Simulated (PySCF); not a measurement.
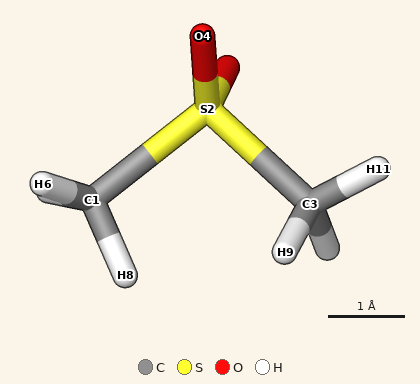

*The structure as given in the input (stick view, seen at a tilt; atoms are numbered from 1 in the order of the input).*

**NMR shielding calculation of C2H6O2S**

System: C2H6O2S (Dimethyl sulfone).
Method: GIAO PBE0/pcSseg-1 NMR shielding, non-relativistic, gas phase (PySCF 2.14.0).

The geometry comes from this level: GFN2-xTB, MD frame at 10350 fs, 300 K. Figures and captions count atoms from 1; the log counts them from 0 in places.

## Input file
```
{"job": {"kind": "nmr", "xc": "PBE0", "basis": "pcSseg-1", "pop": false}, "charge": 0, "multiplicity": 1}
C      2.698206     1.631841    -3.463803
S      1.425472     1.938064    -2.036182
C     -0.094751     2.209123    -3.069754
O      1.798727     3.135498    -1.291697
O      1.113912     0.759085    -1.260855
H      3.472608     2.365448    -3.496901
H      3.156197     0.571556    -3.284945
H      2.098359     1.637732    -4.375650
H      0.218646     2.879027    -3.874099
H     -0.523812     1.309187    -3.462363
H     -0.822410     2.823129    -2.544514
```

The first line tells a small driver script what to run in PySCF; the rest is the geometry in Å.

Run on 1 CPU thread, shared host.

Command:
```bash
OMP_NUM_THREADS=1 python <driver script> task.json out
```

## Log
```
coarse grid: 9688 points
cycle   1  E = -627.6528763464  dE =  9.989e-01  |g| = 1.130e+00  |ddm| = 3.038e+00
cycle   2  E = -626.9317179388  dE =  7.212e-01  |g| = 2.258e+00  |ddm| = 2.711e+00
cycle   3  E = -627.8822388272  dE = -9.505e-01  |g| = 1.830e-01  |ddm| = 1.998e+00
cycle   4  E = -627.8893026127  dE = -7.064e-03  |g| = 8.149e-02  |ddm| = 2.069e-01
cycle   5  E = -627.8908586905  dE = -1.556e-03  |g| = 1.777e-02  |ddm| = 6.632e-02
cycle   6  E = -627.8909123369  dE = -5.365e-05  |g| = 8.318e-03  |ddm| = 1.915e-02
cycle   7  E = -627.8909241031  dE = -1.177e-05  |g| = 2.246e-03  |ddm| = 6.958e-03
cycle   8  E = -627.8909251497  dE = -1.047e-06  |g| = 2.964e-04  |ddm| = 2.191e-03
final grid: 88816 points
cycle   9  E = -627.9434377378  dE = -9.566e-06  |g| = 1.114e-02  |ddm| = 1.934e-02
cycle  10  E = -627.9433941316  dE =  4.361e-05  |g| = 1.830e-02  |ddm| = 2.209e-02
cycle  11  E = -627.9434630166  dE = -6.888e-05  |g| = 2.195e-03  |ddm| = 1.476e-02
cycle  12  E = -627.9434639088  dE = -8.922e-07  |g| = 1.968e-04  |ddm| = 1.597e-03
cycle  13  E = -627.9434639166  dE = -7.835e-09  |g| = 1.202e-04  |ddm| = 2.628e-04
cycle  14  E = -627.9434639190  dE = -2.372e-09  |g| = 4.350e-05  |ddm| = 1.118e-04
cycle  15  E = -627.9434639193  dE = -3.695e-10  |g| = 4.894e-06  |ddm| = 3.497e-05
```

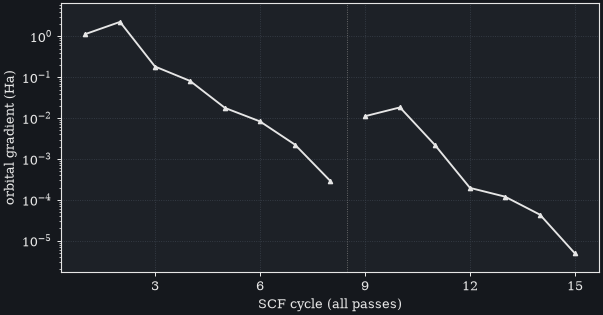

*Convergence of the self-consistent field: orbital gradient against the SCF cycle. The dotted line marks the change from a coarse to the final integration grid.*

The first 8 cycles use a coarse grid, the final grid takes over at cycle 9, and the field converges after 15 cycles in all.

```
converged SCF energy = -627.9434639193

GIAO shielding tensors (ppm)
atom      isotropic    diamagn.    paramagn.     s11        s22        s33       span
  0 C      119.071     255.392    -136.321     79.894     91.378    185.940    106.046
  1 S      191.196    1055.837    -864.641     28.544    149.207    395.837    367.293
  2 C      131.841     250.758    -118.917    100.699    104.899    189.925     89.226
  3 O       68.232     398.520    -330.288     11.835     69.417    123.444    111.610
  4 O       68.977     412.726    -343.749     20.420     44.772    141.739    121.319
  5 H       28.548      25.973       2.576     26.154     26.840     32.651      6.497
  6 H       26.771      27.640      -0.869     24.354     25.249     30.709      6.355
  7 H       28.227      27.775       0.452     25.882     27.587     31.212      5.330
  8 H       29.273      25.771       3.502     26.749     28.283     32.787      6.037
  9 H       28.941      32.118      -3.177     26.497     26.991     33.336      6.840
 10 H       28.650      31.094      -2.444     26.255     26.564     33.131      6.876
```

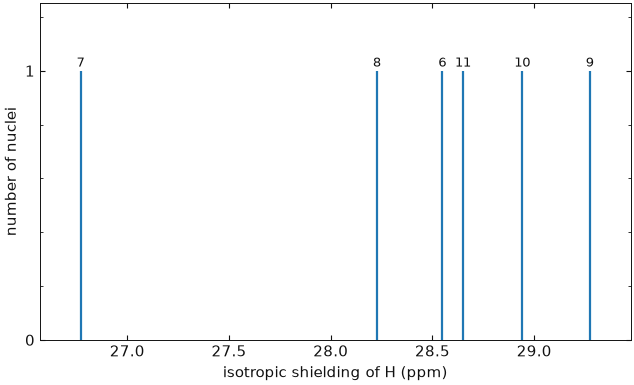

*Isotropic shieldings of the hydrogen nuclei in this fixed geometry, labelled by atom number; shielding grows to the right, so chemical shift grows to the left.*

The least shielded is H7 (26.8 ppm), the most shielded H9 (29.3 ppm).

## Key numbers

- outcome: converged
- total energy: −627.943464 hartree
- HOMO: −8.29 eV
- LUMO: 0.46 eV
- dipole moment: 4.79 D
- isotropic shielding, C: 119.1 to 131.8 ppm
- isotropic shielding, S: 191.2 ppm
- isotropic shielding, O: 68.2 to 69.0 ppm
- isotropic shielding, H: 26.8 to 29.3 ppm
- wall time: 7.9 s
- peak memory: 0.58 GiB

Hardware: one thread of Intel Xeon at 2.6 GHz. The machine was shared with other jobs.
